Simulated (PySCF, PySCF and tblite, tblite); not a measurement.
# C3H6O: conformers and averaged spectra

Which conformers does C3H6O (`C=CCO`) populate, and what do their averaged NMR parameters look like?

Programs: PySCF 2.14.0 with density-fitted response routines of our own, and tblite 0.8.0. All values are computed, except where a source is named. Atoms count from 0 throughout.

## Step 1: The starting structure

10 atoms, charge 0, multiplicity 1; geometry from: MMFF94s geometry.

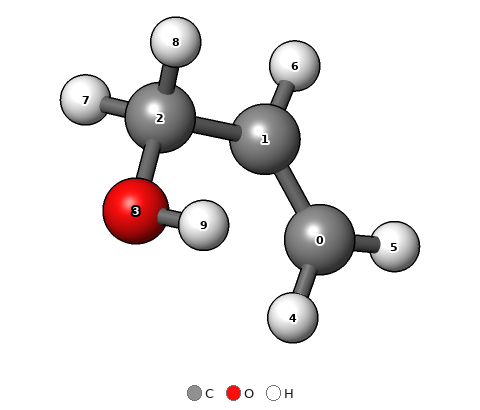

The starting geometry (carbon grey, oxygen red, hydrogen white), atoms numbered.

## Step 2: GFN2-xTB relaxation, conformer 1

Job settings and geometry (Å):

```
{"job": {"xc": "GFN2-xTB", "basis": "xTB", "kind": "relax"}, "charge": 0, "multiplicity": 1}
C     -1.389800    -0.304000     0.308900
C     -0.479800     0.550300    -0.176600
C      1.022800     0.378200    -0.106800
O      1.382400    -0.898000     0.346200
H     -1.128500    -1.222100     0.827300
H     -2.461800    -0.076100     0.218300
H     -0.817400     1.466900    -0.644200
H      1.452900     1.135200     0.563800
H      1.449400     0.519800    -1.105300
H      0.978700    -1.545700    -0.254100
```

On the command line:

```
> OMP_NUM_THREADS=1 python ens_run.py task.json out
```

One launch serves the whole session.

Log:

```text
step      E/eV     max force
  0    -367.24761    0.881
  1    -367.27150    0.559
  2    -367.28543    0.359
  3    -367.29087    0.240
  4    -367.29639    0.194
  5    -367.29966    0.173
  6    -367.30266    0.192
  7    -367.30519    0.133
  8    -367.30645    0.093
  9    -367.30689    0.048
 10    -367.30707    0.038
 11    -367.30707    0.038
 12    -367.30713    0.026
 13    -367.30726    0.034
 14    -367.30729    0.032
 15    -367.30734    0.020
 16    -367.30738    0.017
 17    -367.30740    0.018
 18    -367.30745    0.021
 19    -367.30748    0.020
 20    -367.30753    0.024
 21    -367.30757    0.023
 22    -367.30761    0.015
 23    -367.30764    0.016
 24    -367.30766    0.018
 25    -367.30769    0.016
 26    -367.30771    0.015
 27    -367.30774    0.014
 28    -367.30776    0.014
 29    -367.30779    0.014
 30    -367.30781    0.012
 31    -367.30783    0.015
 32    -367.30786    0.016
 33    -367.30789    0.015
 34    -367.30791    0.011
 35    -367.30792    0.013
 36    -367.30794    0.011
 37    -367.30795    0.011
 38    -367.30796    0.013
 39    -367.30797    0.010
 40    -367.30798    0.008
 41    -367.30799    0.011
 42    -367.30800    0.013
 43    -367.30801    0.014
 44    -367.30802    0.011
 45    -367.30803    0.012
 46    -367.30805    0.014
 47    -367.30806    0.017
 48    -367.30808    0.015
 49    -367.30810    0.007
 50    -367.30811    0.007
 51    -367.30811    0.006
 52    -367.30812    0.008
 53    -367.30812    0.007
 54    -367.30812    0.004
 55    -367.30812    0.004
```

The energy fell by 0.061 eV, and the atoms moved 0.05 Å (root mean square).

GFN2-xTB relaxation, conformer 2:

Job settings and geometry (Å):

```
{"job": {"xc": "GFN2-xTB", "basis": "xTB", "kind": "relax"}, "charge": 0, "multiplicity": 1}
C      1.494800     0.290600    -0.302600
C      0.411200     0.091100     0.467000
C     -0.825200    -0.602500     0.039700
O     -1.912500     0.321300     0.157300
H      1.512500    -0.034400    -1.329500
H      2.360800     0.796300     0.085800
H      0.438100     0.430200     1.506100
H     -1.028900    -1.461700     0.675900
H     -0.779200    -0.939800    -1.002500
H     -1.662700     1.113500    -0.319800
```

Log:

```text
step      E/eV     max force
  0    -367.22171    1.957
  1    -367.24787    1.552
  2    -367.26770    0.337
  3    -367.27257    0.243
  4    -367.27917    0.160
  5    -367.28124    0.154
  6    -367.28360    0.144
  7    -367.28516    0.120
  8    -367.28619    0.065
  9    -367.28662    0.060
 10    -367.28693    0.067
 11    -367.28734    0.071
 12    -367.28779    0.066
 13    -367.28812    0.046
 14    -367.28833    0.056
 15    -367.28854    0.056
 16    -367.28881    0.054
 17    -367.28910    0.049
 18    -367.28930    0.042
 19    -367.28945    0.038
 20    -367.28945    0.038
 21    -367.28953    0.034
 22    -367.28975    0.045
 23    -367.28981    0.031
 24    -367.28988    0.030
 25    -367.28996    0.026
 26    -367.29003    0.025
 27    -367.29010    0.024
 28    -367.29016    0.020
 29    -367.29023    0.028
 30    -367.29032    0.037
 31    -367.29044    0.037
 32    -367.29058    0.034
 33    -367.29072    0.036
 34    -367.29085    0.039
 35    -367.29099    0.036
 36    -367.29111    0.030
 37    -367.29122    0.029
 38    -367.29134    0.032
 39    -367.29145    0.025
 40    -367.29154    0.027
 41    -367.29161    0.022
 42    -367.29168    0.024
 43    -367.29175    0.030
 44    -367.29183    0.026
 45    -367.29191    0.025
 46    -367.29199    0.032
 47    -367.29210    0.039
 48    -367.29227    0.039
 49    -367.29251    0.049
 50    -367.29276    0.041
 51    -367.29294    0.033
 52    -367.29305    0.027
 53    -367.29313    0.021
 54    -367.29319    0.022
 55    -367.29326    0.020
 56    -367.29336    0.025
 57    -367.29348    0.030
 58    -367.29359    0.035
 59    -367.29368    0.034
 60    -367.29377    0.027
 61    -367.29385    0.026
 62    -367.29391    0.016
 63    -367.29396    0.018
 64    -367.29399    0.011
 65    -367.29399    0.006
 66    -367.29400    0.005
 67    -367.29401    0.005
 68    -367.29401    0.005
 69    -367.29401    0.005
 70    -367.29401    0.005
 71    -367.29402    0.006
 72    -367.29402    0.005
 73    -367.29402    0.003
```

Relaxing gained 0.072 eV and moved the atoms by 0.14 Å on average (rms).

GFN2-xTB relaxation, conformer 3:

Job settings and geometry (Å):

```
{"job": {"xc": "GFN2-xTB", "basis": "xTB", "kind": "relax"}, "charge": 0, "multiplicity": 1}
C     -1.475400    -0.591200    -0.025200
C     -0.262800    -0.288900     0.417900
C      0.640200     0.746700    -0.164300
O      1.787900     0.137200    -0.710800
H     -1.912300    -0.083800    -0.877500
H     -2.090100    -1.355500     0.452500
H      0.123000    -0.826000     1.289900
H      0.945800     1.470700     0.604700
H      0.142700     1.301800    -0.970500
H      2.109900    -0.506300    -0.039300
```

Log:

```text
step      E/eV     max force
  0    -367.23944    0.861
  1    -367.25800    0.321
  2    -367.26224    0.271
  3    -367.26545    0.157
  4    -367.26732    0.132
  5    -367.26943    0.090
  6    -367.27002    0.089
  7    -367.27085    0.063
  8    -367.27124    0.054
  9    -367.27161    0.065
 10    -367.27200    0.079
 11    -367.27248    0.069
 12    -367.27288    0.050
 13    -367.27315    0.047
 14    -367.27338    0.044
 15    -367.27366    0.047
 16    -367.27400    0.053
 17    -367.27440    0.055
 18    -367.27477    0.057
 19    -367.27508    0.051
 20    -367.27532    0.044
 21    -367.27553    0.034
 22    -367.27553    0.034
 23    -367.27563    0.028
 24    -367.27584    0.025
 25    -367.27589    0.027
 26    -367.27606    0.033
 27    -367.27617    0.040
 28    -367.27626    0.029
 29    -367.27636    0.028
 30    -367.27650    0.045
 31    -367.27666    0.048
 32    -367.27681    0.036
 33    -367.27695    0.037
 34    -367.27706    0.036
 35    -367.27718    0.040
 36    -367.27729    0.042
 37    -367.27742    0.039
 38    -367.27758    0.051
 39    -367.27778    0.051
 40    -367.27798    0.042
 41    -367.27818    0.042
 42    -367.27845    0.048
 43    -367.27884    0.081
 44    -367.27940    0.101
 45    -367.28002    0.087
 46    -367.28050    0.054
 47    -367.28077    0.046
 48    -367.28101    0.048
 49    -367.28136    0.066
 50    -367.28169    0.060
 51    -367.28187    0.032
 52    -367.28193    0.033
 53    -367.28198    0.020
 54    -367.28200    0.017
 55    -367.28205    0.013
 56    -367.28207    0.009
 57    -367.28208    0.009
 58    -367.28209    0.007
 59    -367.28209    0.007
 60    -367.28210    0.006
 61    -367.28210    0.005
 62    -367.28210    0.005
 63    -367.28211    0.005
 64    -367.28211    0.007
 65    -367.28211    0.007
 66    -367.28212    0.006
 67    -367.28212    0.005
 68    -367.28212    0.006
 69    -367.28213    0.007
 70    -367.28213    0.005
 71    -367.28213    0.002
```

Relaxing gained 0.043 eV and moved the atoms by 0.17 Å on average (rms).

## Step 3: GFN2-xTB relaxation, conformer 4

Job settings and geometry (Å):

```
{"job": {"xc": "GFN2-xTB", "basis": "xTB", "kind": "relax"}, "charge": 0, "multiplicity": 1}
C     -1.622400    -0.186100     0.356800
C     -0.569100     0.392600    -0.226500
C      0.807900    -0.217300    -0.262600
O      1.702100     0.732200     0.283800
H     -1.570600    -1.153700     0.850300
H     -2.597800     0.319900     0.358600
H     -0.673000     1.368100    -0.685600
H      1.094000    -0.402800    -1.298900
H      0.864300    -1.149600     0.304800
H      2.573400     0.301400     0.296700
```

Log:

```text
step      E/eV     max force
  0    -367.17020    1.177
  1    -367.19453    0.764
  2    -367.20431    0.273
  3    -367.20795    0.183
  4    -367.21051    0.133
  5    -367.21312    0.133
  6    -367.21424    0.117
  7    -367.21510    0.076
  8    -367.21558    0.059
  9    -367.21586    0.048
 10    -367.21602    0.039
 11    -367.21602    0.039
 12    -367.21610    0.036
 13    -367.21632    0.047
 14    -367.21640    0.045
 15    -367.21653    0.051
 16    -367.21673    0.034
 17    -367.21681    0.030
 18    -367.21693    0.032
 19    -367.21703    0.032
 20    -367.21716    0.033
 21    -367.21730    0.041
 22    -367.21743    0.039
 23    -367.21754    0.023
 24    -367.21761    0.030
 25    -367.21768    0.036
 26    -367.21780    0.044
 27    -367.21799    0.052
 28    -367.21828    0.063
 29    -367.21857    0.049
 30    -367.21878    0.053
 31    -367.21894    0.049
 32    -367.21917    0.055
 33    -367.21955    0.072
 34    -367.21996    0.056
 35    -367.22024    0.047
 36    -367.22045    0.039
 37    -367.22065    0.048
 38    -367.22088    0.050
 39    -367.22108    0.038
 40    -367.22120    0.023
 41    -367.22129    0.022
 42    -367.22137    0.033
 43    -367.22147    0.031
 44    -367.22156    0.025
 45    -367.22163    0.019
 46    -367.22169    0.025
 47    -367.22174    0.030
 48    -367.22181    0.025
 49    -367.22188    0.018
 50    -367.22193    0.018
 51    -367.22197    0.014
 52    -367.22200    0.010
 53    -367.22200    0.007
 54    -367.22201    0.007
 55    -367.22202    0.007
 56    -367.22202    0.007
 57    -367.22203    0.008
 58    -367.22203    0.010
 59    -367.22204    0.011
 60    -367.22206    0.009
 61    -367.22207    0.008
 62    -367.22207    0.006
 63    -367.22208    0.006
 64    -367.22208    0.006
 65    -367.22208    0.003
```

Gain 0.052 eV; displacement 0.14 Å root mean square.

GFN2-xTB relaxation, conformer 5:

Job settings and geometry (Å):

```
{"job": {"xc": "GFN2-xTB", "basis": "xTB", "kind": "relax"}, "charge": 0, "multiplicity": 1}
C      1.501000    -0.474000    -0.270400
C      0.617900     0.529700    -0.061300
C     -0.844000     0.385600     0.164900
O     -1.257200    -0.961600     0.097700
H      1.164800    -1.508300    -0.301300
H      2.543800    -0.272100    -0.415800
H      1.005800     1.546000    -0.026100
H     -1.384300     0.950000    -0.608700
H     -1.118400     0.791400     1.142600
H     -2.220700    -0.981900     0.255800
```

Log:

```text
step      E/eV     max force
  0    -367.15000    2.164
  1    -367.17813    1.747
  2    -367.20145    0.219
  3    -367.20445    0.172
  4    -367.20860    0.128
  5    -367.21059    0.121
  6    -367.21241    0.096
  7    -367.21320    0.064
  8    -367.21384    0.061
  9    -367.21421    0.056
 10    -367.21443    0.043
 11    -367.21462    0.041
 12    -367.21494    0.070
 13    -367.21546    0.084
 14    -367.21605    0.066
 15    -367.21643    0.043
 16    -367.21660    0.035
 17    -367.21660    0.035
 18    -367.21665    0.030
 19    -367.21677    0.020
 20    -367.21678    0.020
 21    -367.21679    0.009
 22    -367.21680    0.007
 23    -367.21680    0.006
 24    -367.21681    0.005
 25    -367.21681    0.004
 26    -367.21681    0.004
```

The energy fell by 0.067 eV, and the atoms moved 0.04 Å (root mean square).

## Step 4: DFT optimisation, start 1: PBE0-D3(BJ)/def2-SVP

Job settings and geometry (Å):

```
{"job": {"kind": "geom", "xc": "PBE0", "basis": "def2-SVP", "d3": "d3bj", "grid": 1, "maxiter": 40}, "charge": 0, "multiplicity": 1}
C     -1.386944    -0.291346     0.287967
C     -0.491554     0.565578    -0.165460
C      0.995587     0.361959    -0.125004
O      1.417396    -0.971011    -0.255091
H     -1.100658    -1.219203     0.756197
H     -2.443124    -0.094186     0.229125
H     -0.792739     1.502077    -0.614943
H      1.381781     0.701757     0.842093
H      1.458123     0.991741    -0.904407
H      1.025933    -1.336948    -1.056206
```

Log:

```text
step      E/eV     max force
  0     -5244.96431   0.8003
  1     -5245.03390   0.1596
  2     -5245.04543   0.4670
  3     -5245.05716   0.2204
  4     -5245.06138   0.1724
  5     -5245.06284   0.1873
  6     -5245.06334   0.0402
  7     -5245.06336   0.0272
  8     -5245.06338   0.0060
```

Run time: 23 s. Hardware: 1 thread of Intel Xeon Platinum 8259CL at 2.50GHz, shared host; peak memory 0.34 GiB.

Relaxing gained 0.099 eV and moved the atoms by 0.23 Å on average (rms).

## Step 5: DFT optimisation, start 2: PBE0-D3(BJ)/def2-SVP

Job settings and geometry (Å):

```
{"job": {"kind": "geom", "xc": "PBE0", "basis": "def2-SVP", "d3": "d3bj", "grid": 1, "maxiter": 40}, "charge": 0, "multiplicity": 1}
C      1.536380     0.235594    -0.279746
C      0.441394     0.140155     0.449817
C     -0.818300    -0.539926     0.000279
O     -1.972063     0.237643     0.242517
H      1.597186    -0.191474    -1.267929
H      2.422450     0.728581     0.082069
H      0.388390     0.575138     1.439095
H     -0.968179    -1.457204     0.579702
H     -0.746732    -0.808934    -1.063543
H     -1.871644     1.085081    -0.204789
```

Log:

```text
step      E/eV     max force
  0     -5244.98979   0.9395
  1     -5245.01945   0.2338
  2     -5245.01867   0.2380
  3     -5245.02263   0.0792
  4     -5245.02301   0.0544
  5     -5245.02314   0.0030
```

Run time: 15 s. Hardware: 1 thread of Intel Xeon Platinum 8259CL at 2.50GHz, shared host; peak memory 0.34 GiB.

The energy fell by 0.033 eV, and the atoms moved 0.06 Å (root mean square).

## Step 6: DFT optimisation, start 3: PBE0-D3(BJ)/def2-SVP

Job settings and geometry (Å):

```
{"job": {"kind": "geom", "xc": "PBE0", "basis": "def2-SVP", "d3": "d3bj", "grid": 1, "maxiter": 40}, "charge": 0, "multiplicity": 1}
C     -1.531129    -0.537577     0.022870
C     -0.270845    -0.364491     0.371185
C      0.636887     0.680430    -0.207237
O      1.876733     0.160903    -0.634655
H     -1.999035     0.078094    -0.727195
H     -2.149390    -1.293736     0.475982
H      0.183804    -0.997035     1.125055
H      0.800712     1.469241     0.547767
H      0.186235     1.137922    -1.090074
H      2.274911    -0.329097     0.093775
```

Log:

```text
step      E/eV     max force
  0     -5244.91527   0.9089
  1     -5244.94688   0.1906
  2     -5244.94707   0.2687
  3     -5244.94966   0.0846
  4     -5244.94916   0.1948
  5     -5244.95025   0.0144
```

Wall time 15 s (1 thread of Intel Xeon Platinum 8259CL at 2.50GHz, shared host); peak memory 0.34 GiB.

Gain 0.035 eV; displacement 0.06 Å root mean square.

## Step 7: DFT optimisation, start 4: PBE0-D3(BJ)/def2-SVP

Job settings and geometry (Å):

```
{"job": {"kind": "geom", "xc": "PBE0", "basis": "def2-SVP", "d3": "d3bj", "grid": 1, "maxiter": 40}, "charge": 0, "multiplicity": 1}
C     -1.644134    -0.198250     0.297332
C     -0.562183     0.411057    -0.146171
C      0.800233    -0.209246    -0.196606
O      1.755142     0.760070     0.185911
H     -1.615416    -1.209168     0.670649
H     -2.606496     0.283511     0.297788
H     -0.595265     1.428270    -0.508687
H      0.997911    -0.546989    -1.228501
H      0.844579    -1.086674     0.464070
H      2.591631     0.568616    -0.249311
```

Log:

```text
step      E/eV     max force
  0     -5244.90084   0.8985
  1     -5244.92312   1.0961
  2     -5244.85847   1.2766
  3     -5244.93692   0.3035
  4     -5244.94446   0.1218
  5     -5244.94601   0.0743
  6     -5244.94689   0.1248
  7     -5244.94696   0.1451
  8     -5244.94739   0.0265
  9     -5244.94753   0.0387
 10     -5244.94761   0.0204
```

It took 28 s on 1 thread of Intel Xeon Platinum 8259CL at 2.50GHz, shared host; peak memory 0.34 GiB.

The energy fell by 0.047 eV, and the atoms moved 0.13 Å (root mean square).

## Step 8: DFT optimisation, start 5: PBE0-D3(BJ)/def2-SVP

Job settings and geometry (Å):

```
{"job": {"kind": "geom", "xc": "PBE0", "basis": "def2-SVP", "d3": "d3bj", "grid": 1, "maxiter": 40}, "charge": 0, "multiplicity": 1}
C      1.467513    -0.467405    -0.265585
C      0.636596     0.534070    -0.055494
C     -0.839451     0.382713     0.159270
O     -1.144735    -0.872659     0.721164
H      1.110281    -1.481551    -0.294662
H      2.521637    -0.309530    -0.414146
H      0.977762     1.560355    -0.023103
H     -1.350148     0.507845    -0.810468
H     -1.182792     1.196829     0.819803
H     -2.033823    -1.124645     0.453734
```

Log:

```text
step      E/eV     max force
  0     -5244.91098   0.9070
  1     -5244.96812   1.0159
  2     -5244.96075   0.5280
  3     -5244.98215   0.2873
  4     -5244.99068   0.2889
  5     -5244.98404   0.7829
  6     -5244.99829   0.1108
  7     -5245.00151   0.4119
  8     -5245.00354   0.1220
  9     -5245.00439   0.1610
 10     -5245.00483   0.1496
 11     -5245.00554   0.0579
 12     -5245.00549   0.2924
 13     -5245.00637   0.0514
 14     -5245.00657   0.0331
 15     -5245.00663   0.0328
 16     -5245.00664   0.0014
```

Wall time 42 s (1 thread of Intel Xeon Platinum 8259CL at 2.50GHz, shared host); peak memory 0.35 GiB.

Relaxing gained 0.096 eV and moved the atoms by 0.23 Å on average (rms).

## Step 9: Shieldings, conformer 1: PBE0/pcSseg-1 in chloroform

Job settings and geometry (Å):

```
{"job": {"xc": "PBE0", "basis": "pcSseg-1", "solvent": "chloroform", "kind": "nmr", "pop": true}, "charge": 0, "multiplicity": 1}
C     -1.379269    -0.327017     0.184430
C     -0.478283     0.615042    -0.093937
C      1.000585     0.375572    -0.159923
O      1.376874    -0.965733    -0.064359
H     -1.065039    -1.351724     0.403676
H     -2.448528    -0.105860     0.217570
H     -0.802126     1.644622    -0.291271
H      1.488475     0.902629     0.679689
H      1.399242     0.856853    -1.078539
H      0.971870    -1.433965    -0.803066
```

Log:

```text
coarse grid: 8064 points
cycle   1  E = -192.7725269727  dE =  3.573e-01  |g| = 5.941e-01  |ddm| = 2.624e+00
cycle   2  E = -192.7285103272  dE =  4.402e-02  |g| = 7.867e-01  |ddm| = 1.023e+00
cycle   3  E = -192.8388065588  dE = -1.103e-01  |g| = 6.689e-02  |ddm| = 6.434e-01
cycle   4  E = -192.8396314111  dE = -8.249e-04  |g| = 2.665e-02  |ddm| = 6.449e-02
cycle   5  E = -192.8397974872  dE = -1.661e-04  |g| = 7.699e-03  |ddm| = 2.287e-02
cycle   6  E = -192.8398094956  dE = -1.201e-05  |g| = 3.005e-03  |ddm| = 6.819e-03
cycle   7  E = -192.8398117408  dE = -2.245e-06  |g| = 1.729e-04  |ddm| = 2.246e-03
final grid: 77064 points
cycle   8  E = -192.8742302954  dE = -1.781e-05  |g| = 7.644e-03  |ddm| = 1.741e-02
cycle   9  E = -192.8742237043  dE =  6.591e-06  |g| = 9.817e-03  |ddm| = 1.157e-02
cycle  10  E = -192.8742425714  dE = -1.887e-05  |g| = 9.148e-04  |ddm| = 6.610e-03
cycle  11  E = -192.8742427408  dE = -1.694e-07  |g| = 1.045e-04  |ddm| = 7.050e-04
cycle  12  E = -192.8742427419  dE = -1.112e-09  |g| = 7.954e-05  |ddm| = 1.149e-04
cycle  13  E = -192.8742427435  dE = -1.568e-09  |g| = 1.123e-05  |ddm| = 6.300e-05
cycle  14  E = -192.8742427435  dE = -2.944e-11  |g| = 1.547e-06  |ddm| = 1.042e-05
converged SCF energy = -192.8742427435

GIAO shielding tensors (ppm)
atom      isotropic    diamagn.    paramagn.     s11        s22        s33       span
  0 C       67.098     255.428    -188.329    -51.562     74.678    178.179    229.742
  1 C       33.752     258.555    -224.803    -91.628     44.646    148.239    239.867
  2 C      118.730     241.790    -123.060     98.852    106.585    150.753     51.901
  3 O      315.121     390.253     -75.132    274.148    296.552    374.664    100.516
  4 H       25.578      31.483      -5.905     22.595     24.435     29.705      7.110
  5 H       25.707      29.466      -3.758     23.073     25.124     28.925      5.852
  6 H       24.913      30.992      -6.079     23.498     24.241     26.998      3.501
  7 H       26.962      27.883      -0.921     22.975     26.171     31.740      8.765
  8 H       26.939      28.273      -1.333     22.101     26.423     32.294     10.194
  9 H       30.828      32.359      -1.531     22.702     27.262     42.521     19.819
```

It took 8 s on 1 thread of Intel Xeon Platinum 8259CL at 2.50GHz, shared host; peak memory 0.48 GiB.

Key values: HOMO -7.43 eV, LUMO 0.37 eV; dipole 1.78 D.

## Step 10: Single-point energy, conformer 1: B3LYP/def2-TZVP in chloroform

Changed since step 9:

```diff
@@ -1,2 +1,2 @@
-{"job": {"xc": "PBE0", "basis": "pcSseg-1", "solvent": "chloroform", "kind": "nmr", "pop": true}, "charge": 0, "multiplicity": 1}
+{"job": {"xc": "B3LYP", "basis": "def2-TZVP", "solvent": "chloroform", "kind": "sp"}, "charge": 0, "multiplicity": 1}
 C     -1.379269    -0.327017     0.184430
```

Log:

```text
coarse grid: 8064 points
cycle   1  E = -193.1215538090  dE =  3.449e-01  |g| = 6.877e-01  |ddm| = 2.210e+00
cycle   2  E = -193.0110625273  dE =  1.105e-01  |g| = 1.046e+00  |ddm| = 1.463e+00
cycle   3  E = -193.2092540777  dE = -1.982e-01  |g| = 9.161e-02  |ddm| = 1.053e+00
cycle   4  E = -193.2107333576  dE = -1.479e-03  |g| = 3.728e-02  |ddm| = 8.211e-02
cycle   5  E = -193.2110659884  dE = -3.326e-04  |g| = 8.287e-03  |ddm| = 2.661e-02
cycle   6  E = -193.2110774902  dE = -1.150e-05  |g| = 4.148e-03  |ddm| = 7.131e-03
cycle   7  E = -193.2110817365  dE = -4.246e-06  |g| = 3.810e-04  |ddm| = 2.588e-03
final grid: 77064 points
cycle   8  E = -193.2066600040  dE = -4.326e-05  |g| = 4.511e-03  |ddm| = 3.967e-02
cycle   9  E = -193.2066586648  dE =  1.339e-06  |g| = 4.969e-03  |ddm| = 6.610e-03
cycle  10  E = -193.2066648337  dE = -6.169e-06  |g| = 4.035e-04  |ddm| = 3.348e-03
cycle  11  E = -193.2066648505  dE = -1.673e-08  |g| = 2.800e-04  |ddm| = 4.369e-04
cycle  12  E = -193.2066648660  dE = -1.548e-08  |g| = 3.728e-05  |ddm| = 2.142e-04
cycle  13  E = -193.2066648662  dE = -2.626e-10  |g| = 1.578e-05  |ddm| = 3.042e-05
converged SCF energy = -193.2066648662
```

Wall time 5.4 s (1 thread of Intel Xeon Platinum 8259CL at 2.50GHz, shared host); peak memory 0.69 GiB.

This run: HOMO -7.19 eV, LUMO 0.05 eV; dipole 1.75 D.

[end of part 1 of 4]
